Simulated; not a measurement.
## Run report: C₅H₆F₂, single-point calculation

System: C₅H₆F₂, multiplicity 3.
Method: UHF, ccsd/6-31G*.

The geometry comes from this level: PBE0-D4/def2-TZVP.

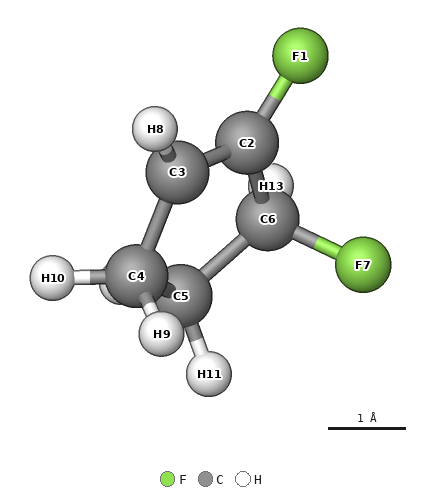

**Figure 1.** The structure as given in the input (ball-and-stick view, seen at a tilt; atoms are numbered from 1 in the order of the input). Bond lengths as drawn: C–C 1.32 to 1.54 Å, C–F 1.33 to 1.40 Å and C–H 1.08 to 1.10 Å.

## Input
```yaml
crystal:
  periodic: [false, false, false]
  atoms:
    - {symbol: F, position_ang: [-1.766103, -1.024149, 1.652056]}
    - {symbol: C, position_ang: [-0.803282, -0.580935, 0.849938]}
    - {symbol: C, position_ang: [0.433747, -1.047722, 0.773599]}
    - {symbol: C, position_ang: [1.228278, -0.262941, -0.221773]}
    - {symbol: C, position_ang: [0.171201, 0.616515, -0.917668]}
    - {symbol: C, position_ang: [-1.065970, 0.592320, -0.029145]}
    - {symbol: F, position_ang: [-1.158061, 1.747752, 0.748453]}
    - {symbol: H, position_ang: [0.826376, -1.862645, 1.367592]}
    - {symbol: H, position_ang: [1.999446, 0.332397, 0.278711]}
    - {symbol: H, position_ang: [1.747923, -0.907173, -0.935974]}
    - {symbol: H, position_ang: [0.496738, 1.644289, -1.080602]}
    - {symbol: H, position_ang: [-0.081557, 0.191599, -1.891037]}
    - {symbol: H, position_ang: [-2.008237, 0.525893, -0.579452]}
basis:
  gaussian: {orbitals: "6-31G*"}
magnetization: {spin_polarized: true, initial_magnetization: 2}
hamiltonian: {xc: {name: HF}}
correlation: {method: ccsd, diis_vectors: 2}
outputs: {forces: true}
```

Run on 4 threads of Intel Xeon, 31 GiB of memory available, shared host.

Run as:
```bash
dft run in.yaml --threads 4 --pin off --events-out ev --progress --plain --max-ram 11315MiB
```

## The program's output
```
Error: YAML parse error: error: line 22 column 1: unknown field `outputs`, expected one of crystal, accuracy, basis, kpoints, hamiltonian, magnetization, projection, total_charge, correlation, batch, efield, external_charges, scf, relax, neb, saddle, md, ramp, phonons, dielectric, real_time, elastic, magnetic_configurations, gw, evaluate, workflow, output, checkpoint, execution
  --> <input>:22:1
   |
20 | hamiltonian: {xc: {name: HF}}
21 | correlation: {method: ccsd, diis_vectors: 2}
22 | outputs: {forces: true}
   | ^ unknown field `outputs`, expected one of crystal, accuracy, basis, kpoints, hamiltonian, magnetization, projection, total_charge, correlation, batch, efield, external_charges, scf, relax, neb, saddle, md, ramp, phonons, dielectric, real_time, elastic, magnetic_configurations, gw, evaluate, workflow, output, checkpoint, execution
```

## Outcome

```tsv
quantity	value
outcome	refused by the program
```

## Diagnosis

A setting was made wrong on purpose: key. The program refused the input: “YAML parse error: error: line 22 column 1: unknown field `outputs`, expected one of crystal, accuracy, basis, kpoints, hamiltonian, magnetization, projection, total_charge, correlation, batch, efield, external_charges, scf, relax, neb, saddle, md, ramp, phonons, dielectric, real_time, elastic, magnetic_configurations, …”

Run time: the run behind this (13 atoms in its input) lasted 0.05 s of wall time on 4 threads of Arm Neoverse V2. The machine was shared with other jobs. The program was a development build.
